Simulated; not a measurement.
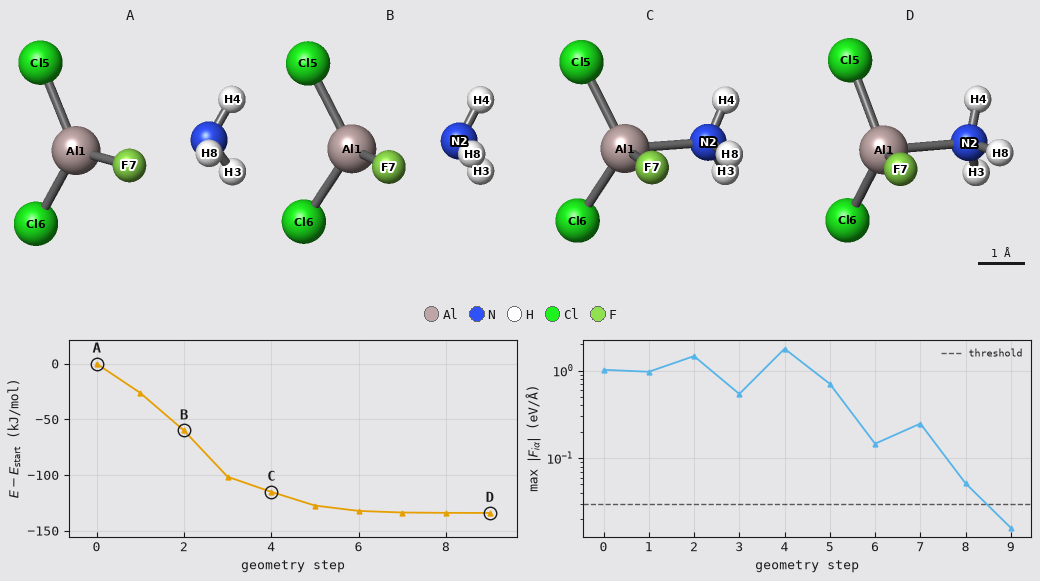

Frames of a relaxation of AlNH$_{3}$Cl$_{2}$F, marked on the history of the run. The picture is a ball-and-stick view, seen at a tilt.

The run was meant to prepare an end point of a later path (reaction) calculation, from a guessed geometry; whether the relaxed structure still is that end point isn't judged here.

These are results of RKS PBE0-D4/def2-SVP, not measurements. Settings: no spin polarisation; force threshold 0.03 eV/Å; at most 50 steps.

Describe the path.

Answer. The energy falls by 134.0 kJ/mol in 9 geometry steps. The largest force component goes from 1 to 0.016 eV/Å. The atom that moves furthest after the best rigid fit is H3 (0.79 Å). Largest moves by element: H 0.79 Å, Cl 0.75 Å, Al 0.61 Å, N 0.51 Å, F 0.41 Å. Near-neighbour distances that change, for instance: Al1–N2 3.093 → 2.007 Å, Al1–Cl5 2.077 → 2.116 Å, N2–H8 1.038 → 1.022 Å, Al1–F7 1.679 → 1.673 Å. New bonds form, among them: Al1–N2 (3.09 → 2.01 Å). Among the angles between lasting bonds that change: Cl5–Al1–Cl6 121.7° → 117.6°, Cl5–Al1–F7 118.8° → 116.3°, Cl6–Al1–F7 118.4° → 116.3°. The run took 17 s on 2 threads of Intel(R) Xeon(R) 6975P-C (Granite Rapids) (shared host), peak memory 0.22 GiB. From step 0 to 2: Al1 moves most (0.39 Å), energy −60.0 kJ/mol. From step 2 to 4: H atoms move most (0.34 Å), energy −55.1 kJ/mol. From step 4 to 9: F7 moves most (0.29 Å), energy −18.9 kJ/mol.
